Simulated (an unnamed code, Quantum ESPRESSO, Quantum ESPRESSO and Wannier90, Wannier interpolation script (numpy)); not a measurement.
**Berry curvature and Hall response of 1 ML Ni on Rh(001), 1 substrate layers**

How large a transverse current does the Berry curvature of 1 ML Ni on Rh(001), 1 substrate layers drive, and how does it follow the filling?

Method: PBE, plane waves, spinors with spin–orbit coupling; Wannier interpolation, in Quantum ESPRESSO and Wannier90.

## (1) Starting point

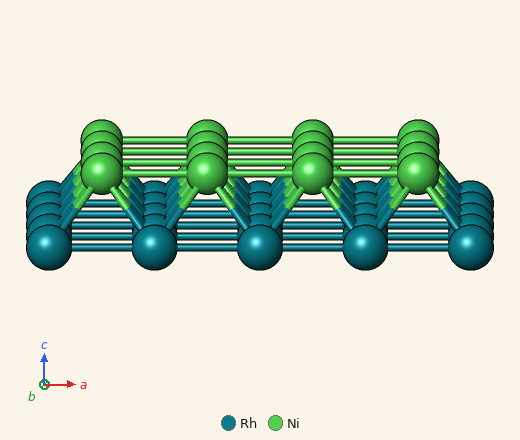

The cell as given, nearly edge on (rhodium blue, nickel green). 4×4×1 cells are drawn. Some periodic images of atoms are drawn too.

The cell holds 2 atoms: 1 Rh and 1 Ni. Its edges and angles: a = 2.684 Å, b = 2.684 Å, c = 15.751 Å, α = 90.0°, β = 90.0°, γ = 90.0°. pseudomorphic film on a typed substrate lattice, hard-sphere layer spacings, unrelaxed, 14 A of vacuum. Vacuum lies along c.

Coordinates:

```cif
data_structure
_symmetry_space_group_name_H-M 'P 1'
_symmetry_Int_Tables_number 1
_cell_length_a 2.6840
_cell_length_b 2.6840
_cell_length_c 15.7507
_cell_angle_alpha 90.000
_cell_angle_beta 90.000
_cell_angle_gamma 90.000
_cell_volume 113.46
loop_
_atom_site_label
_atom_site_type_symbol
_atom_site_fract_x
_atom_site_fract_y
_atom_site_fract_z
_atom_site_occupancy
Rh1 Rh 0.00000 0.00000 0.44443 1
Ni2 Ni 0.50000 0.50000 0.55557 1
```

 

## (2) The state with spin–orbit coupling

Without spin–orbit coupling the anomalous Hall conductivity of a collinear magnet vanishes, so the run uses two-component states. It also sets the energy scale for the windows of the Wannier step. With the coupling on, the direction of the moments lowers the symmetry and decides which components may be finite.

Starting order: parallel moments, majority spin along (0.00, 0.00, 1.00).

File scf.in:

```
&control
  calculation = 'scf', prefix = 'w', outdir = './tmp', pseudo_dir = './pseudo'
/
&system
  ibrav = 0, nat = 2, ntyp = 2
  ecutwfc = 83
  occupations = 'smearing', smearing = 'fd', degauss = 0.003675
  nbnd = 55
  noncolin = .true., lspinorb = .true.
  starting_magnetization(2) = 0.083, angle1(2) = 0.0000, angle2(2) = 0.0000
/
&electrons
  conv_thr = 1e-09, mixing_beta = 0.4, mixing_mode = 'plain', electron_maxstep = 100
/
CELL_PARAMETERS angstrom
 2.68396500 0.00000000 0.00000000
 0.00000000 2.68396500 0.00000000
 0.00000000 0.00000000 15.75065700
ATOMIC_SPECIES
 Rh 1.0 Rh.upf
 Ni 1.0 Ni.upf
ATOMIC_POSITIONS crystal
 Rh 0.00000000 0.00000000 0.44442600
 Ni 0.50000000 0.50000000 0.55557400
K_POINTS automatic
 8 8 1 0 0 0
```

Started as:

```console
> OMP_NUM_THREADS=1 mpirun -n 2 pw.x -nk 2 -in scf.in > scf.out
```

Output:

```text
[excerpt: banner, timings and solver notes left out]
Program PWSCF v.7.5 starts
     bravais-lattice index     =            0
     lattice parameter (alat)  =       5.0720  a.u.
     unit-cell volume          =     765.6829 (a.u.)^3
     number of atoms/cell      =            2
     number of atomic types    =            2
     number of electrons       =        35.00
     number of Kohn-Sham states=           55
     kinetic-energy cutoff     =      83.0000  Ry
     charge density cutoff     =     332.0000  Ry
     scf convergence threshold =      1.0E-09
     mixing beta               =       0.4000
     number of iterations used =            8  plain     mixing
     Exchange-correlation= PBE
                           (   1   4   3   4   0   0   0)
     Noncollinear calculation with spin-orbit
     celldm(1)=   5.071959  celldm(2)=   0.000000  celldm(3)=   0.000000
     celldm(4)=   0.000000  celldm(5)=   0.000000  celldm(6)=   0.000000
     crystal axes: (cart. coord. in units of alat)
               a(1) = (   1.000000   0.000000   0.000000 )
               a(2) = (   0.000000   1.000000   0.000000 )
               a(3) = (   0.000000   0.000000   5.868429 )
     reciprocal axes: (cart. coord. in units 2 pi/alat)
               b(1) = (  1.000000  0.000000  0.000000 )
[... cut ...]
     estimated scf accuracy    <       0.00000010 Ry
     total magnetization       =     0.00    -0.00     1.74 Bohr mag/cell
     absolute magnetization    =     1.87 Bohr mag/cell
     iteration # 76     ecut=    83.00 Ry     beta= 0.40
     total energy              =    -569.94552415 Ry
     estimated scf accuracy    <       0.00000001 Ry
     total magnetization       =    -0.00     0.00     1.74 Bohr mag/cell
     absolute magnetization    =     1.87 Bohr mag/cell
     iteration # 77     ecut=    83.00 Ry     beta= 0.40
     total energy              =    -569.94550383 Ry
     estimated scf accuracy    <       0.00000003 Ry
     total magnetization       =    -0.00     0.00     1.74 Bohr mag/cell
     absolute magnetization    =     1.87 Bohr mag/cell
     iteration # 78     ecut=    83.00 Ry     beta= 0.40
     total energy              =    -569.94553090 Ry
     estimated scf accuracy    <       0.00000007 Ry
     total magnetization       =    -0.00    -0.00     1.74 Bohr mag/cell
     absolute magnetization    =     1.87 Bohr mag/cell
     iteration # 79     ecut=    83.00 Ry     beta= 0.40
     total energy              =    -569.94552910 Ry
     estimated scf accuracy    <       0.00000003 Ry
     total magnetization       =     0.00    -0.00     1.74 Bohr mag/cell
     absolute magnetization    =     1.87 Bohr mag/cell
     iteration # 80     ecut=    83.00 Ry     beta= 0.40
     iteration # 80     ecut=    83.00 Ry     beta= 0.40
```

Wall time 19 min (2 MPI ranks of Arm Neoverse V2, shared host).

The run was cut off at its time limit.

## (3) Summary of results

| Property | Result |
| --- | --- |
| Hall conductivities | none obtained |

The self-consistent run was stopped at its time limit, so no Wannier model was built.

[Logs and program files are shortened in this print: banners, set-up blocks, solver, clock and traceback lines can be left out without a mark of their own.]

[Logs are printed without paths, hosts, clocks, repeated set-up lines and the standing remarks that a program may print on its own settings, such as how far it seeks lower states.]

[Hosts, paths, dates, database ids (printed as entryN), source tags and the programs' standing remarks are cut or masked in the printed files.]

[Where a cell is said to come from a database of computed structures, the database is the Materials Project.]

[Lattice constants of own cells that a recipe calls measured were typed without a cited source.]
